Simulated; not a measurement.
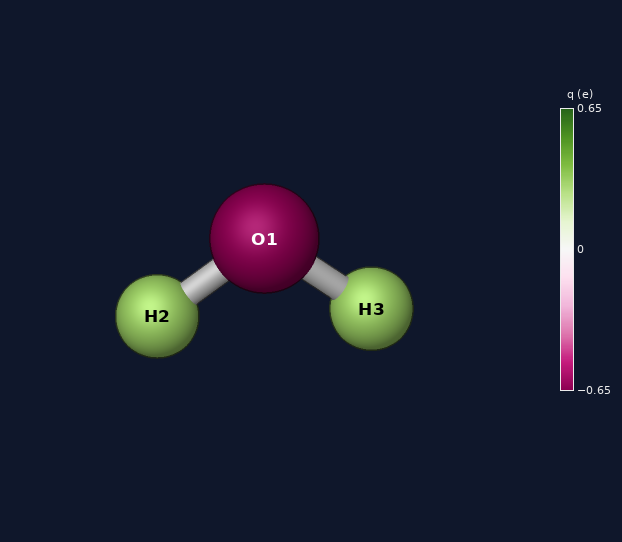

Atoms are coloured by their Mulliken charges. Computed geometry: PBE0-D4/def2-TZVP optimisation. Method: RKS PBE0-D4/def2-TZVP.

Give the Mulliken charges atom by atom.

| atom | value (e) |
| --- | --- |
| O1 | −0.65 |
| H2 | 0.32 |
| H3 | 0.32 |

Mulliken values depend strongly on the basis set and can even reverse the polarity of a bond.

Run time: the PBE0-D4/def2-TZVP relaxation behind this (3 atoms in its input) took 0.4 s of wall time on 8 threads of Arm Neoverse V2. The host was shared, and the program was a development build.
